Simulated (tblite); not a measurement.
# CH4CdO2 (SMILES C[O][Cd][OH]) at GFN2-xTB

What is the energy change on altering one bond length of CH4CdO2 at GFN2-xTB? 

Program for the calculation: tblite 0.8.0.

18 further runs of the same task are left out: 18 set aside as unsound or not needed.

## 1. Starting point

CH4CdO2: 8 atoms, total charge 0, spin state singlet. As SMILES, `C[O][Cd][OH]`. The shape comes from GFN2-xTB, which is rough for such elements, and wasn't checked as a minimum.

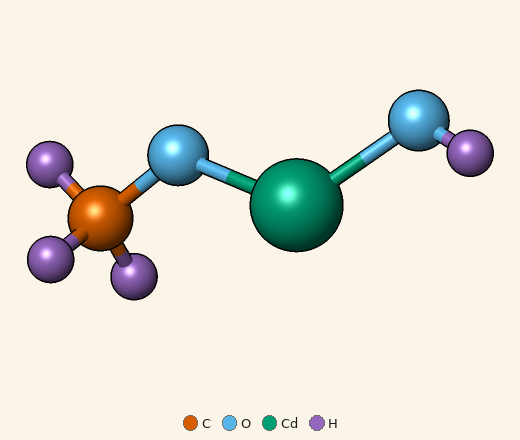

Viewed from a chosen angle; carbon orange, oxygen blue, cadmium teal, hydrogen purple.

## 2. Energy and forces at GFN2-xTB

File molecule.xyz:

```xyz
8

C      0.669590     1.531030     0.018840
O      0.182910     0.342310     0.577130
Cd    -0.750120    -1.103330    -0.383090
O     -1.026240    -2.878250     0.328550
H     -0.131920     2.168650    -0.378920
H      1.415780     1.352300    -0.769080
H      1.161290     2.074380     0.833750
H     -1.521290    -3.487100    -0.227190
```

File xtb_job.py:

```python
import json
import numpy as np
from ase.io import read
from tblite.ase import TBLite
from ase.units import kJ, mol as mol_
from ase.units import Debye

mol = read("molecule.xyz")
start = mol.get_positions()

mol.calc = TBLite(method="GFN2-xTB", accuracy=0.1, spin_polarization=1.0)
print(f"Energy: {mol.get_potential_energy() / (kJ / mol_):.6f} kJ/mol")
print(f"Dipole: {np.linalg.norm(mol.get_dipole_moment()) / Debye:.4f} D")
for a, q in zip(mol, mol.get_charges()):
    print(f"{a.symbol}{a.index + 1} {q:+.4f}")
print("Forces (eV/angstrom):")
for a, F in zip(mol, mol.get_forces()):
    print(f"{a.symbol:<2} {F[0]:11.6f} {F[1]:11.6f} {F[2]:11.6f}")
json.dump(dict(energy=mol.get_potential_energy(), forces=mol.get_forces().tolist(), dipole=mol.get_dipole_moment().tolist(), charges=mol.get_charges().tolist(),
               symbols=mol.get_chemical_symbols(), start=start.tolist(), final=mol.positions.tolist()), open("results.json", "w"))
```

Command:

```
$ python xtb_job.py
```

Output:

```text
------------------------------------------------------------
  cycle        total energy    energy error   density error
------------------------------------------------------------
      1     -12.23086098143  -1.2306302E+01   2.6437584E-01
      2     -12.83633906235  -6.0547808E-01   1.8778461E-01
      3     -12.84489368776  -8.5546254E-03   9.1005516E-02
      4     -12.82748375481   1.7409933E-02   4.5038334E-02
      5     -12.84656278346  -1.9079029E-02   1.0581631E-02
      6     -12.84841701167  -1.8542282E-03   4.2536659E-03
      7     -12.84811872487   2.9828680E-04   4.7779875E-03
      8     -12.84843816009  -3.1943521E-04   1.3365074E-03
      9     -12.84844547823  -7.3181422E-06   3.8257341E-04
     10     -12.84844790863  -2.4304014E-06   1.8978599E-04
     11     -12.84844860530  -6.9666554E-07   5.0297885E-05
     12     -12.84844865904  -5.3747014E-08   9.7501054E-06
     13     -12.84844865921  -1.6613377E-10   3.3411866E-06
     14     -12.84844865927  -6.1794125E-11   1.8360952E-06
------------------------------------------------------------

 total:                                   0.010 sec
Energy: -33733.597313 kJ/mol
Dipole: 4.9641 D
C1 +0.0521
O2 -0.4116
Cd3 +0.4739
O4 -0.5453
H5 +0.0332
H6 +0.0326
H7 +0.0618
H8 +0.3033
Forces (eV/angstrom):
C     0.007203   -0.012283   -0.009474
O     0.003402    0.001430   -0.000333
Cd    0.004215   -0.005619   -0.002028
O    -0.012901   -0.005546   -0.010114
H    -0.008348    0.000714   -0.004721
H    -0.007470    0.007493    0.005264
H     0.005844    0.003377    0.010135
H     0.008055    0.010434    0.011270
```

Wall time 2.1 s (1 thread of Intel Xeon at 2.50GHz (Skylake/Cascade Lake), shared host); peak memory 0.087 GiB.

## 3. The distorted shape

File run.py:

```python
"""GFN2-xTB energy and gradient with ASE"""
import json
import numpy as np
from ase import Atoms
from tblite.ase import TBLite
from ase.units import Hartree
from ase.units import Debye

mol = Atoms(
    symbols=["C", "O", "Cd", "O", "H", "H", "H", "H"],
    positions=[
        [0.912945, 2.125426, -0.260322],
        [0.182910, 0.342310, 0.577130],
        [-0.750120, -1.103330, -0.383090],
        [-1.026240, -2.878250, 0.328550],
        [0.111435, 2.763046, -0.658082],
        [1.659135, 1.946696, -1.048242],
        [1.404645, 2.668776, 0.554588],
        [-1.521290, -3.487100, -0.227190],
    ],
)
start = mol.get_positions()

mol.calc = TBLite(method="GFN2-xTB", charge=0, accuracy=0.1, spin_polarization=1.0)
print(f"Energy: {mol.get_potential_energy() / Hartree:.6f} Eh")
print(f"Dipole: {np.linalg.norm(mol.get_dipole_moment()) / Debye:.4f} D")
for a, q in zip(mol, mol.get_charges()):
    print(f"{a.symbol}{a.index + 1} {q:+.4f}")
print("Forces (eV/angstrom):")
for a, F in zip(mol, mol.get_forces()):
    print(f"{a.symbol:<2} {F[0]:11.6f} {F[1]:11.6f} {F[2]:11.6f}")
json.dump(dict(energy=mol.get_potential_energy(), forces=mol.get_forces().tolist(), dipole=mol.get_dipole_moment().tolist(), charges=mol.get_charges().tolist(),
               symbols=mol.get_chemical_symbols(), start=start.tolist(), final=mol.positions.tolist()), open("results.json", "w"))
```

Command:

```
$ python run.py
```

Output:

```text
------------------------------------------------------------
  cycle        total energy    energy error   density error
------------------------------------------------------------
      1     -11.94560664911  -1.2013250E+01   3.0017002E-01
      2     -12.52590288084  -5.8029623E-01   2.2215903E-01
      3     -12.63733424827  -1.1143137E-01   1.6871940E-01
      4     -12.68818360208  -5.0849354E-02   7.3173668E-02
      5     -12.72592280572  -3.7739204E-02   2.8506875E-02
      6     -12.73678270024  -1.0859895E-02   7.3840505E-03
      7     -12.73661908437   1.6361587E-04   6.2499367E-03
      8     -12.73678913754  -1.7005316E-04   4.5715074E-03
      9     -12.73698874126  -1.9960372E-04   1.2878398E-03
     10     -12.73700858226  -1.9841001E-05   2.3897195E-04
     11     -12.73700903592  -4.5366398E-07   6.9630134E-05
     12     -12.73700905622  -2.0301870E-08   3.0199853E-05
     13     -12.73700906464  -8.4163982E-09   1.9345408E-05
     14     -12.73700906727  -2.6272513E-09   1.5501271E-06
------------------------------------------------------------

 total:                                   0.009 sec
Energy: -12.737009 Eh
Dipole: 5.6680 D
C1 -0.0184
O2 -0.4439
Cd3 +0.4576
O4 -0.5552
H5 +0.0845
H6 +0.0842
H7 +0.0940
H8 +0.2972
Forces (eV/angstrom):
C    -0.601075   -1.553252    0.779563
O     1.428295    3.597488   -1.943425
Cd    0.310116    0.526812    0.132611
O    -0.007671   -0.009372    0.002491
H    -0.142811   -0.982327    0.383752
H    -0.573110   -0.753520    0.507007
H    -0.439797   -0.900441    0.128562
H     0.026052    0.074611    0.009440
```

It took 0.37 s on 1 thread of Intel Xeon at 2.50GHz (Skylake/Cascade Lake), shared host.

## 4. Summary of results

Level: GFN2-xTB.

| quantity | value |
| --- | --- |
| first shape: total energy | -12.84845 Eh |
| first shape: dipole moment | 4.96 D |
| first shape: largest force on an atom | 0.017 eV/Å |
| distorted shape: total energy | -12.73701 Eh |
| distorted shape: dipole moment | 5.67 D |
| distorted shape: largest force on an atom | 4.331 eV/Å |
| energy change with the C1–O2 bond stretched from 1.401 to 2.101 Å | 3.032 eV |

**Reading.** With the C1–O2 bond stretched from 1.401 to 2.101 Å the energy rises by 3.03 eV (70 kcal/mol). Mulliken charges (first shape) run from -0.55 on O4 to +0.47 on Cd3.
